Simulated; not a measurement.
**Cl: geometry relaxation (part 1 of 2)**

The run: geometry relaxation of Cl (2 atoms in the cell). Method and program: DFT, LDA, PAW with the program's default frozen-core files, scalar-relativistic, no spin polarisation.

The structure was built on a prototype by a generator; it need not be a known phase. It belongs to a series of runs on one base structure; here: cell relaxed at zero pressure. Figures and captions count atoms from 1; the log counts them from 0 in places.

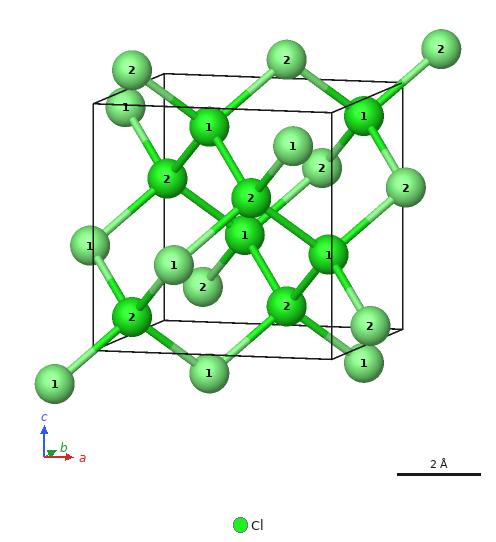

Figure 1. The structure as given in the input (ball-and-stick view of the cell 4 times as large as that of the calculation, set on its symmetry axes, seen slightly off an axis; neighbours outside the cell are drawn fainter; atoms are numbered from 1 in the order of the input). An atom can appear more than once, as a periodic image. Near neighbours in the periodic cell (some may lie outside the picture): Cl has 4 Cl at 2.61 Å.

Results in brief:

```tsv
quantity	value
outcome	converged
space group (tolerance 0.01 Å)	Fd-3m (227)
electrons treated	14
free energy	−2086.4610 eV
Fermi energy	0.671 eV
pressure	0.01 GPa
final volume	59.21 Å³
largest force (length of the vector) at the end	under 0.001 eV/Å
final cell	a = 4.375 Å, b = 4.375 Å, c = 4.375 Å, α = 60.00°, β = 60.00°, γ = 60.00°
hardware	1 thread of Arm Neoverse V2, 112 GiB of memory available, shared host
wall time	7.3 s
peak memory	0.31 GiB
```

Input file:
```yaml
crystal:
  lattice:
    - [0.0, 3.0184053684, 3.0184053684]
    - [3.0184053684, 0.0, 3.0184053684]
    - [3.0184053684, 3.0184053684, 0.0]
  atoms:
    - { symbol: Cl, position: [-0.125, -0.125, -0.125] }
    - { symbol: Cl, position: [0.125, 0.125, 0.125] }
kpoints:
  mp_grid: { grid: [11, 11, 11] }
scf:
  occupations: { method: fermi_dirac, width: 0.08 }
hamiltonian:
  xc: lda
  pseudopotentials: { kind: paw }
output:
  forces: true
  stress: true
  write_density: true
  write_potential: true
  elf: true
  volumetric_format: npy
relax:
  f_tol: 0.005
  max_steps: 40
  cell: {}
```

Launched with:
```bash
dft run input.yaml --threads 1 --pin off --max-ram 2048MiB --backend cpu --events-out ev --progress --plain --runs-dir out
```

The program's output:
```
Engine: dft, aarch64-unknown-linux-gnu
Pseudopotentials: kind: paw
Pseudopotential: Cl, paw, valence charge 7, recommended cutoff 420 eV (normal), Cl.paw
Functional definition: SPW92
  exchange = slater_x
  correlation = pw_c
Crystal: 2 atoms, lattice volume = 55.000 Å³
Basis set: ecut = 420 eV, 1067 PW (Γ)
Bands: 11, of which v1, the nominal top of the filled ones, is band 7 counted from 1 (6 counted from 0)
Symmetry: 48 space group operations
Space group: Fd-3m (ITA 227), of the structure as read, at distance tolerance 3.8e-5 Å
k-points: 56 of 1331
Non-local potential: Cl, projectors of the file, l = 0: 2, l = 1: 2, l = 2: 2
PAW form: soft (Blöchl's): semilocal exchange-correlation on the pseudo side does not see the compensation charge
PAW frozen core: Cl, regenerated for the run's functional, and the local potential with it (the file was generated under x = pbe(κ = 0.804, μ = 0.2195149727645171), c = pbe(β = 0.06672455060314922))
PAW one-centre angular grid: Cl, 110 points (default); XC on 64 Gauss nodes
Initial density: superposition of atomic densities (neutral atoms: chi_scale 0, normalization atom), corrected by the library's trained network
Initial wavefunctions: pseudopotential atomic-orbital guess
Functional: x = slater, c = lda
SCF iter   1: F=—  HF=-2086.437146 eV  |F-HF|=—  |Δ(HF+E_count)|=         —  Δρ=6.05e-3  dr2=1.89e-2  ethr=1.77e-3  ⟨swp⟩=6.2  Hψ=4132  notcnv=0
preconditioner: auto → LDOS  [metal: Δε(μ)=0.003 eV  Ē_g=12.503 eV  σ=0.080 eV  W_gap=0.01  n_scr=14 (ndim 8)  ℏωp=18.7 eV  f_vac=0.160  D(μ)=3.67/eV (n_scr^D=50)  β→1.0]
SCF iter   2: F=—  HF=-2086.432638 eV  |F-HF|=—  |Δ(HF+E_count)|=   4.51e-3  Δρ=1.41e-3  dr2=1.54e-3  ethr=1.35e-4  ⟨swp⟩=1.9  Hψ=1157  notcnv=0
SCF iter   3: F=—  HF=-2086.432267 eV  |F-HF|=—  |Δ(HF+E_count)|=   3.71e-4  Δρ=2.03e-4  dr2=1.38e-5  ethr=1.10e-5  ⟨swp⟩=2.6  Hψ=1032  notcnv=0
SCF iter   4: F=—  HF=-2086.432272 eV  |F-HF|=—  |Δ(HF+E_count)|=   5.69e-6  Δρ=2.17e-5  dr2=2.13e-7  ethr=9.86e-8  ⟨swp⟩=1.8  Hψ=840  notcnv=0
iter 5 did not close the SCF: its close was put off for the readings that it lacked (scf_convergence_deferred on its scf_iter line)
SCF iter   5: F=-2086.432273 eV  HF=-2086.432273 eV  |F-HF|=5.20e-10  |Δ(HF+E_count)|=   4.37e-8  Δρ=2.31e-6  dr2=1.81e-9  ethr=1.52e-9  ⟨swp⟩=2.1  Hψ=1004  notcnv=0
SCF iter   6: F=-2086.432273 eV  HF=-2086.432273 eV  |F-HF|=7.28e-12  |Δ(HF+E_count)|=  9.39e-10  Δρ=1.77e-7  dr2=8.96e-12  ethr=1.29e-11  ⟨swp⟩=4.3  Hψ=3205  notcnv=0
SCF 1 converged in 6 iterations: F = -2086.432273 eV  dr2 = 8.96e-12
  greatest PAW one-centre occupation: 0.915 electrons in one spin orbital (limit 2), on the Cl atom at site 1 (counted from 0), in its partial waves of l = 0
relax step   1: F+E_penalty+E_count = -2086.43227254 eV  Δ(F+E_penalty+E_count) = +0.000e0 eV  max|allowed force component| = 1.446e-18 eV/Å  Δτ_max = 0.0000 Å  P = +2.333 GPa  Ω = 55.000 Å³  (6 SCF iters, accepted)
Crystal: 2 atoms, lattice volume = 57.953 Å³
Basis set: ecut = 420 eV, 1139 PW (Γ)
Initial density: handed on by an earlier stage of this run
Initial wavefunctions: those handed on with the density
iter 1 solved again at ethr=5.19e-6 eV; its pass at ethr=3.10e-3 eV (dr2=7.27e-4 eV) is discarded
SCF iter   1: F=—  HF=-2086.458849 eV  |F-HF|=—  |Δ(HF+E_count)|=         —  Δρ=1.14e-3  dr2=6.65e-4  ethr=5.19e-6  ⟨swp⟩=1.4  Hψ=4608  notcnv=0
preconditioner: auto → LDOS  [metal: Δε(μ)=0.016 eV  Ē_g=12.423 eV  σ=0.080 eV  W_gap=0.05  n_scr=14 (ndim 8)  ℏωp=18.3 eV  f_vac=0.155  D(μ)=4.00/eV (n_scr^D=50)  β→1.0]
SCF iter   2: F=—  HF=-2086.458571 eV  |F-HF|=—  |Δ(HF+E_count)|=   2.78e-4  Δρ=2.57e-4  dr2=2.09e-5  ethr=4.75e-6  ⟨swp⟩=2.0  Hψ=971  notcnv=0
SCF iter   3: F=—  HF=-2086.458577 eV  |F-HF|=—  |Δ(HF+E_count)|=   5.65e-6  Δρ=5.72e-5  dr2=2.77e-6  ethr=1.49e-7  ⟨swp⟩=2.0  Hψ=950  notcnv=0
SCF iter   4: F=-2086.458576 eV  HF=-2086.458576 eV  |F-HF|=3.31e-9  |Δ(HF+E_count)|=   9.17e-7  Δρ=5.60e-6  dr2=9.22e-9  ethr=1.43e-9  ⟨swp⟩=6.1  Hψ=3978  notcnv=0
SCF 2 converged in 4 iterations: F = -2086.458576 eV  dr2 = 9.22e-9
  greatest PAW one-centre occupation: 0.914 electrons in one spin orbital (limit 2), on the Cl atom at site 1 (counted from 0), in its partial waves of l = 0
relax step   2: F+E_penalty+E_count = -2086.45857602 eV  Δ(F+E_penalty+E_count) = -2.630e-2 eV  max|allowed force component| = 5.782e-17 eV/Å  Δτ_max = 0.0000 Å  P = +0.606 GPa  Ω = 57.953 Å³  energy of the carried Pulay correction = -5.656e-5 eV  (4 SCF iters, dr2 threshold 2.00e-7 eV, accepted)
Crystal: 2 atoms, lattice volume = 59.064 Å³
iter 1 solved again at ethr=6.35e-7 eV; its pass at ethr=3.10e-3 eV (dr2=8.89e-5 eV) is discarded
SCF iter   1: F=—  HF=-2086.460893 eV  |F-HF|=—  |Δ(HF+E_count)|=         —  Δρ=3.80e-4  dr2=7.44e-5  ethr=6.35e-7  ⟨swp⟩=2.0  Hψ=4598  notcnv=0
preconditioner: auto → LDOS  [metal: Δε(μ)=0.016 eV  Ē_g=12.391 eV  σ=0.080 eV  W_gap=0.05  n_scr=14 (ndim 8)  ℏωp=18.1 eV  f_vac=0.156  D(μ)=4.12/eV (n_scr^D=58)  β→1.0]
SCF iter   2: F=—  HF=-2086.460862 eV  |F-HF|=—  |Δ(HF+E_count)|=   3.11e-5  Δρ=8.55e-5  dr2=2.39e-6  ethr=5.32e-7  ⟨swp⟩=2.0  Hψ=972  notcnv=0
SCF iter   3: F=—  HF=-2086.460862 eV  |F-HF|=—  |Δ(HF+E_count)|=   5.68e-7  Δρ=1.94e-5  dr2=3.26e-7  ethr=1.43e-9  ⟨swp⟩=8.0  Hψ=3869  notcnv=0
SCF iter   4: F=-2086.460862 eV  HF=-2086.460862 eV  |F-HF|=3.87e-10  |Δ(HF+E_count)|=   1.07e-7  Δρ=1.83e-6  dr2=9.90e-10  ethr=1.43e-9  ⟨swp⟩=8.0  Hψ=3757  notcnv=0
SCF 3 converged in 4 iterations: F = -2086.460862 eV  dr2 = 9.90e-10
relax step   3: F+E_penalty+E_count = -2086.46086199 eV  Δ(F+E_penalty+E_count) = -2.286e-3 eV  max|allowed force component| = 3.701e-17 eV/Å  Δτ_max = 0.0000 Å  P = +0.069 GPa  Ω = 59.064 Å³  energy of the carried Pulay correction = -7.710e-5 eV  (4 SCF iters, dr2 threshold 2.00e-7 eV, accepted)
Crystal: 2 atoms, lattice volume = 59.210 Å³
iter 1 solved again at ethr=1.04e-8 eV; its pass at ethr=3.10e-3 eV (dr2=1.45e-6 eV) is discarded
SCF iter   1: F=—  HF=-2086.460892 eV  |F-HF|=—  |Δ(HF+E_count)|=         —  Δρ=4.79e-5  dr2=1.18e-6  ethr=1.04e-8  ⟨swp⟩=2.0  Hψ=4423  notcnv=0
preconditioner: auto → LDOS  [metal: Δε(μ)=0.016 eV  Ē_g=12.389 eV  σ=0.080 eV  W_gap=0.05  n_scr=14 (ndim 8)  ℏωp=18.1 eV  f_vac=0.156  D(μ)=4.14/eV (n_scr^D=58)  β→1.0]
SCF iter   2: F=—  HF=-2086.460892 eV  |F-HF|=—  |Δ(HF+E_count)|=   4.94e-7  Δρ=1.07e-5  dr2=3.85e-8  ethr=8.43e-9  ⟨swp⟩=2.0  Hψ=971  notcnv=0
SCF iter   3: F=-2086.460892 eV  HF=-2086.460892 eV  |F-HF|=3.33e-9  |Δ(HF+E_count)|=   8.90e-9  Δρ=2.46e-6  dr2=5.27e-9  ethr=8.43e-11  ⟨swp⟩=6.9  Hψ=3156  notcnv=0
SCF 4 converged in 3 iterations: F = -2086.460892 eV  dr2 = 5.27e-9
relax step   4: F+E_penalty+E_count = -2086.46089156 eV  Δ(F+E_penalty+E_count) = -2.957e-5 eV  max|allowed force component| = 3.585e-17 eV/Å  Δτ_max = 0.0000 Å  P = +0.003 GPa  Ω = 59.210 Å³  energy of the carried Pulay correction = -7.975e-5 eV  (3 SCF iters, dr2 threshold 1.18e-8 eV, accepted)
Initial wavefunctions: pseudopotential atomic-orbital guess (no wavefunctions were taken with the density)
iter 1 solved again at ethr=2.13e-7 eV; its pass at ethr=3.10e-3 eV (dr2=2.98e-5 eV) is discarded
SCF iter   1: F=—  HF=-2086.461012 eV  |F-HF|=—  |Δ(HF+E_count)|=         —  Δρ=4.15e-5  dr2=6.59e-8  ethr=2.13e-7  ⟨swp⟩=3.2  Hψ=5754  notcnv=0
SCF iter   2: F=—  HF=-2086.461011 eV  |F-HF|=—  |Δ(HF+E_count)|=   9.77e-7  Δρ=1.18e-6  dr2=8.24e-10  ethr=4.71e-10  ⟨swp⟩=2.2  Hψ=964  notcnv=0
SCF iter   3: F=—  HF=-2086.461011 eV  |F-HF|=—  |Δ(HF+E_count)|=  2.60e-10  Δρ=2.89e-7  dr2=3.61e-11  ethr=1.00e-12  ⟨swp⟩=7.2  Hψ=3847  notcnv=0
SCF iter   4: F=-2086.461011 eV  HF=-2086.461011 eV  |F-HF|=2.73e-12  |Δ(HF+E_count)|=  9.09e-12  Δρ=6.68e-8  dr2=3.66e-12  ethr=1.00e-12  ⟨swp⟩=5.0  Hψ=2353  notcnv=0
SCF 5 converged in 4 iterations: F = -2086.461011 eV  dr2 = 3.66e-12
relax step   5: F+E_penalty+E_count = -2086.46101122 eV  Δ(F+E_penalty+E_count) = -1.197e-4 eV  max|allowed force component| = 3.585e-17 eV/Å  Δτ_max = 0.0000 Å  P = +0.007 GPa  Ω = 59.210 Å³  stress off target by 6.69e-3 GPa  SCF on the basis re-selected at this cell (its energy is not comparable with the rows above)  (4 SCF iters)
```

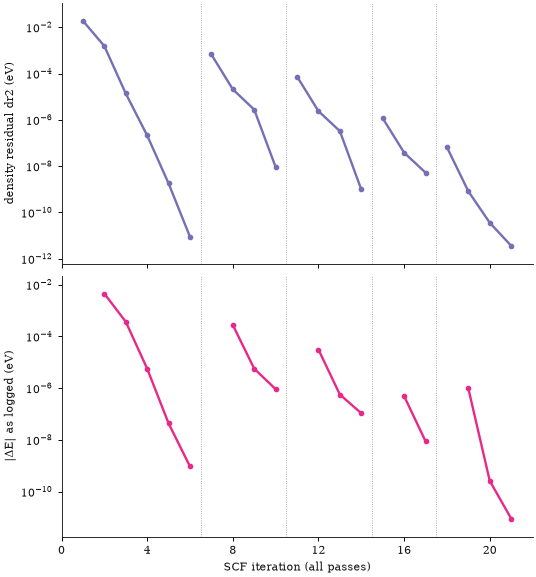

Figure 2. Convergence of the self-consistent field: density residual dr2 and size of the energy change against the SCF iteration. The dotted lines part the SCF passes of the relaxation: geometry steps, rejected trials and re-solves on a re-selected basis. The 5 passes take 3 to 6 iterations each, 21 in all.

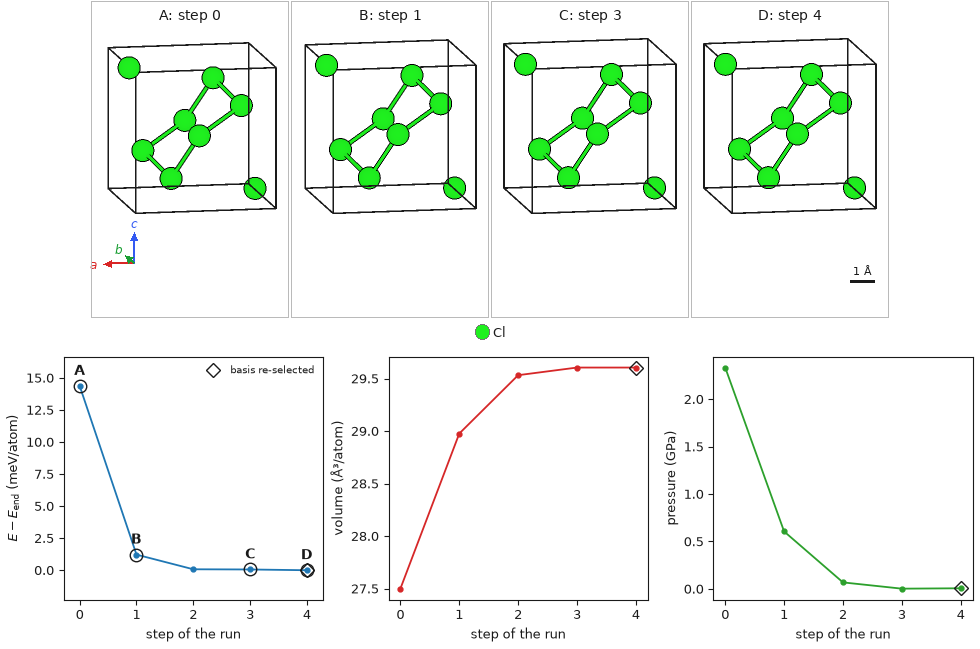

Figure 3. Frames of the relaxation (ball-and-stick view of the cell 4 times as large as that of the calculation, set on its symmetry axes, seen at an oblique angle) above the curves, on which the letters mark them (the first geometry is step 0 here and step 1 in the log).
